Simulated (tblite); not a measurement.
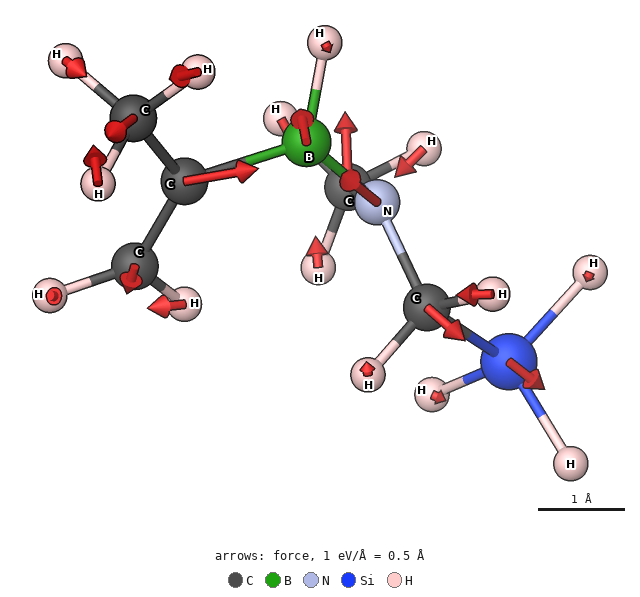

Starting geometry of C₅H₁₄BNSi with the computed forces as red arrows. The picture is a ball-and-stick view, seen from a free direction.

Theory: tblite 0.8.0, GFN2-xTB geometry optimisation, gas phase. 

### Is this structure relaxed? If not, where do the atoms go?

It isn't relaxed: the largest force vector, on the N atom, is 2.02 eV/Å. The final displacements have little in common with the starting forces (cosine between the two patterns 0.04). The largest move after the best rigid fit is that of an H atom, 1.97 Å. Largest moves by element: H 1.97 Å, C 1.26 Å, B 1.02 Å, Si 0.94 Å, N 0.45 Å. Near-neighbour distances that change, for instance: C–Si 2.800 → 3.324 Å, B–N 1.473 → 1.381 Å, C–Si 1.873 → 1.916 Å, C–H 1.130 → 1.087 Å. Among the angles between lasting bonds that change: N–C–H 116.7° → 107.9°, H–C–H 122.7° → 115.6°, B–N–C 117.0° → 123.5°. Among other motions, groups turn about C–C by about 45°, C–Si by about 30°. The energy falls by 1.958 eV in 256 geometry steps. Cost: 2.5 s on 1 thread of Intel(R) Xeon(R) CPU @ 2.60GHz, with other jobs on the host.
